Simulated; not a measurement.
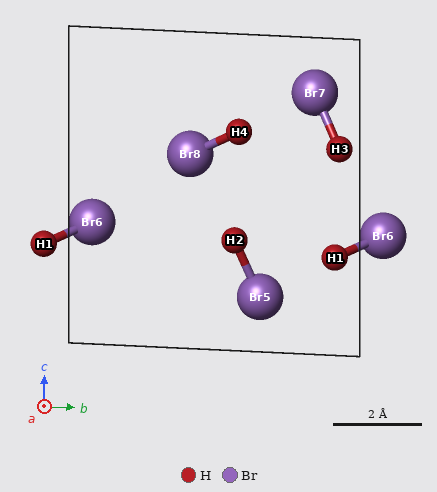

The structure (ball-and-stick view of the cell of the calculation, along the a axis; atoms are numbered from 1 in the order of the input). Near neighbours in the crystal (not all of them lie inside the picture): H has 1 Br at 1.47 Å; Br has 1 H at 1.47 Å.

**HBr: single-point calculation**

System: HBr (P1, 8 atoms in the cell).
Method: DFT PBE, scalar-relativistic, plane waves, PAW, no spin polarisation.

The structure was built on a prototype by a generator; it need not be a known phase. It belongs to a series of runs on one base structure; here: the structure that the rattled AuCd (B19) type (Pmma, No. 51) fell into. Figures and captions count atoms from 1; the log counts them from 0 in places.

Input file:
```yaml
crystal:
  lattice:
    - [6.0656759438, 0.0, 0.0]
    - [-0.017902693, 6.658784784, 0.0]
    - [-0.0447392203, -0.3429263496, 7.2349794825]
  atoms:
    - { symbol: H, position: [0.1666860022, 0.9140197002, 0.3090403027] }
    - { symbol: H, position: [0.4356376602, 0.5696141539, 0.3482344149] }
    - { symbol: H, position: [0.934368597, 0.9300571648, 0.6516212611] }
    - { symbol: H, position: [0.6656365556, 0.5849429731, 0.6913816297] }
    - { symbol: Br, position: [0.3697686747, 0.6575450912, 0.1738182064] }
    - { symbol: Br, position: [0.0306103315, 0.0804987362, 0.3848711353] }
    - { symbol: Br, position: [0.8670586747, 0.8460054693, 0.826612376] }
    - { symbol: Br, position: [0.530233504, 0.4173167115, 0.614420674] }
basis:
  ecutwfc: 420
kpoints:
  mp_grid: { grid: [4, 4, 4] }
hamiltonian:
  xc: pbe
scf:
  occupations: { method: gaussian, width: 0.1 }
  lower_state_search: "off"
output:
  forces: true
  stress: true
  eigenvalues: true
```

Run on 1 thread of Intel Xeon @ 2.90GHz (Ice Lake), 192 GiB of memory available, shared host.

Run as:
```bash
dft run input.yaml --threads 1 --pin off --max-ram 2560MiB --backend cpu --events-out ev --progress --plain --runs-dir out
```

Log:
```
Engine: dft, x86_64-unknown-linux-gnu
Pseudopotentials: kind: paw
Pseudopotential: H, paw, valence charge 1, recommended cutoff 420 eV (normal), H.paw
Pseudopotential: Br, paw, valence charge 7, recommended cutoff 420 eV (normal), Br.paw
Functional definition: PBE
  parameter kappa = 0.804
  parameter beta = 0.06672455060314922
  exchange = pbe_x(kappa = kappa, mu = beta*pi^2/3)
  correlation = pbe_c(beta = beta)
Crystal: 8 atoms, lattice volume = 292.221 Å³
Basis set: ecut = 420 eV, 5671 PW (Γ), exchange–correlation on 90×90×100 points (8 copies of the dense FFT grid, shifted against one another)
Bands: 24, of which v1, the nominal top of the filled ones, is band 16 counted from 1 (15 counted from 0)
Symmetry: 1 space group operations
Space group: P1 (ITA 1), of the structure as read, at distance tolerance 6.6e-5 Å
k-points: 36 of 64 (time reversal used)
Non-local potential: H, projectors of the file, l = 0: 2, l = 1: 1
Non-local potential: Br, projectors of the file, l = 0: 2, l = 1: 2, l = 2: 2
PAW form: soft (Blöchl's): semilocal exchange-correlation on the pseudo side does not see the compensation charge
PAW one-centre angular grid: H, 110 points (default); XC on 64 Gauss nodes
PAW one-centre angular grid: Br, 110 points (default); XC on 64 Gauss nodes
Initial density: superposition of atomic densities (neutral atoms: chi_scale 0, normalization atom), corrected by the library's trained network
Initial wavefunctions: pseudopotential atomic-orbital guess
Functional: x = pbe(κ = 0.804, μ = 0.2195149727645171), c = pbe(β = 0.06672455060314922)
SCF iter   1: F=—  HF=-11198.230689 eV  |F-HF|=—  |Δ(HF+E_count)|=         —  Δρ=1.22e-3  dr2=4.46e-3  ethr=1.77e-3  ⟨swp⟩=8.6  Hψ=5324  notcnv=0
preconditioner: auto → Resta (q_TF=auto, 1.887 Å⁻¹)  ε∞=2.1  [insulator: Δε(μ)=5.085 eV  Ē_g=11.643 eV  σ=0.100 eV  W_gap=1.00  n_scr=28 (ndim 8)  ℏωp=12.3 eV  f_vac=0.312  D(μ)=0.00/eV (n_scr^D=0)  ε∞_Penn≈2.1]
SCF iter   2: F=—  HF=-11198.231917 eV  |F-HF|=—  |Δ(HF+E_count)|=   1.23e-3  Δρ=6.27e-4  dr2=1.21e-3  ethr=1.39e-5  ⟨swp⟩=2.6  Hψ=1711  notcnv=0
SCF iter   3: F=—  HF=-11198.232164 eV  |F-HF|=—  |Δ(HF+E_count)|=   2.46e-4  Δρ=1.98e-4  dr2=1.66e-4  ethr=3.77e-6  ⟨swp⟩=2.1  Hψ=1154  notcnv=0
automatic band count: iteration 3 solves 22 bands in place of 24: the levels show a gap, and the empty bands left out lie too high to hold charge; the band table lists the bands solved (type scf.n_extra_bands for more)
SCF iter   4: F=—  HF=-11198.232121 eV  |F-HF|=—  |Δ(HF+E_count)|=   4.28e-5  Δρ=5.43e-5  dr2=7.35e-6  ethr=5.18e-7  ⟨swp⟩=2.0  Hψ=1137  notcnv=0
SCF iter   5: F=—  HF=-11198.232038 eV  |F-HF|=—  |Δ(HF+E_count)|=   8.35e-5  Δρ=1.45e-5  dr2=9.16e-7  ethr=2.30e-8  ⟨swp⟩=2.0  Hψ=1166  notcnv=0
SCF iter   6: F=-11198.232038 eV  HF=-11198.232038 eV  |F-HF|=1.46e-8  |Δ(HF+E_count)|=   5.08e-7  Δρ=4.12e-6  dr2=9.62e-8  ethr=3.13e-10  ⟨swp⟩=9.1  Hψ=4494  notcnv=0
SCF 1 converged in 6 iterations: F = -11198.232038 eV  dr2 = 9.62e-8
  greatest PAW one-centre occupation: 0.916 electrons in one spin orbital (limit 2), on the Br atom at site 7 (counted from 0), in its partial waves of l = 0
```

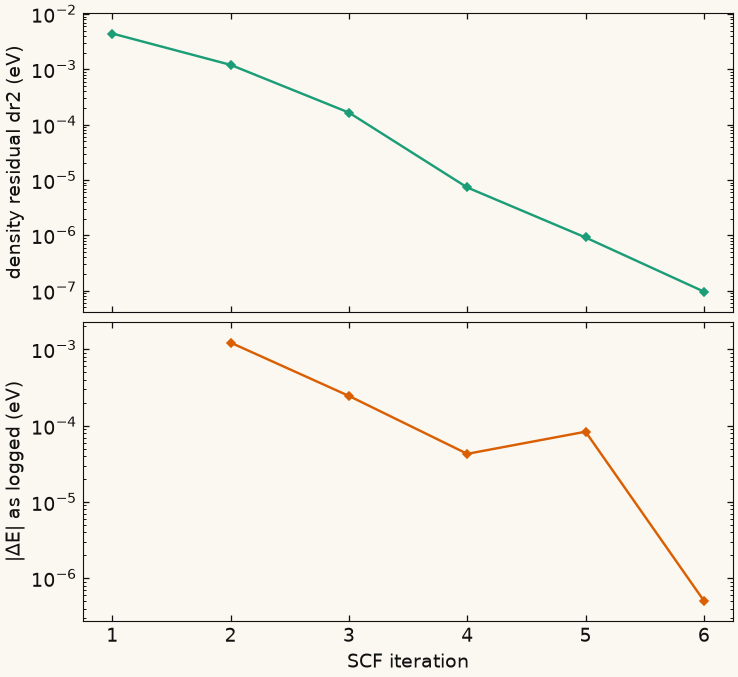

Convergence of the self-consistent field: density residual dr2 and size of the energy change against the SCF iteration. The residual falls at every step.

```
SCF converged after 6 iterations
Free energy (F): -11198.232038 eV
Harris-Foulkes:  -11198.232038 eV  (|F-HF|=1.46e-8)
Internal energy: -11198.232038 eV  (E = F + TS)
E sigma→0 (E₀):  -11198.232038 eV
Fermi energy:    -0.825774 eV
--- Per-component energies (eV) ---
  E_band       = -250.127639
  E_kinetic    = 578.533401
  E_local      = -1564.935727  (includes V_loc(G=0)·N_el)
  E_nonlocal   = 287.734317
  E_hartree    = 475.576539
  E_xc         = -1088.613721
  E_vxc        = -453.532330  (∫ρ·V_xc dr)
  E_paw        = -8988.879452  (= ΣΔE_a)
  E_vpaw       = -49.072965  (= ΣTr[D̂ρ^β])
  E_aug_tail   = -0.004107  (compensation charges beyond the density's cutoff)
  E_ewald      = -897.643288
  E_smearing   = -0.000000  (= −TS)
  E_closure    = -0.000000  (closes the sum)
  Σ components = -11198.232038   (vs F -11198.232038, Δ=0.00e0)
--- Forces (eV/Å), atoms counted from 1 ---
  atom   1  H     -0.00250642     0.00012275     0.00274237
  atom   2  H     -0.00223629     0.00807420    -0.00790777
  atom   3  H      0.00355553     0.00340148    -0.00770162
  atom   4  H      0.00561593     0.00965109     0.00226832
  atom   5  Br     0.00164146    -0.00613148     0.00612682
  atom   6  Br     0.00182560     0.00123092    -0.00213456
  atom   7  Br    -0.00436121    -0.00807009     0.00838453
  atom   8  Br    -0.00361567    -0.00827754    -0.00177959
  max |Σ_I F_I| component: 8.11e-5 eV/Å
--- Stress (GPa, compression-positive) ---
       -0.007125       0.005596       0.000170
        0.005596       0.027718      -0.006401
        0.000170      -0.006402       0.073324
  P = ⅓ Tr σ = 0.0313 GPa (0.313 kbar)
--- Band table (eV; the first three rows and the last of 36) ---
  k-point 0: bands = ["-16.9068", "-16.6119", "-16.5941", "-16.4021", "-7.7369", "-7.2286", "-7.1652", "-6.9581", "-3.8654", "-3.8565", "-3.7370", "-3.6956", "-3.6307", "-3.6150", "-3.5312", "-3.4103", "1.7231", "3.0306", "3.0701", "3.2043", "4.6185", "4.6408"]
  k-point 1: bands = ["-16.8895", "-16.6234", "-16.6073", "-16.3966", "-7.6973", "-7.2396", "-7.2078", "-6.9222", "-3.8993", "-3.8308", "-3.7976", "-3.6943", "-3.6545", "-3.5561", "-3.5186", "-3.4496", "2.0416", "2.8377", "3.1642", "3.2208", "4.2244", "4.5268"]
  k-point 2: bands = ["-16.8686", "-16.6533", "-16.6043", "-16.3924", "-7.6452", "-7.3166", "-7.1873", "-6.8953", "-3.9517", "-3.8568", "-3.7619", "-3.6895", "-3.6304", "-3.5955", "-3.5108", "-3.4622", "2.4664", "2.8773", "3.0968", "3.1653", "3.8117", "4.3019"]
  k-point 35: bands = ["-16.7870", "-16.7815", "-16.4778", "-16.4716", "-7.5059", "-7.5000", "-7.0543", "-7.0471", "-3.8701", "-3.8673", "-3.8179", "-3.8136", "-3.6257", "-3.6183", "-3.4588", "-3.4531", "2.9632", "2.9679", "3.0965", "3.1175", "4.7869", "4.7946"]
```

Results in brief:

```tsv
quantity	value
outcome	converged
space group (tolerance 0.01 Å)	P1 (1)
electrons treated	32
free energy	−11198.2320 eV
Fermi energy	−0.826 eV
gap on the k-point mesh	5.10 eV
pressure	0.03 GPa
largest force (length of the vector)	0.012 eV/Å
wall time	14 s
peak memory	0.55 GiB
```
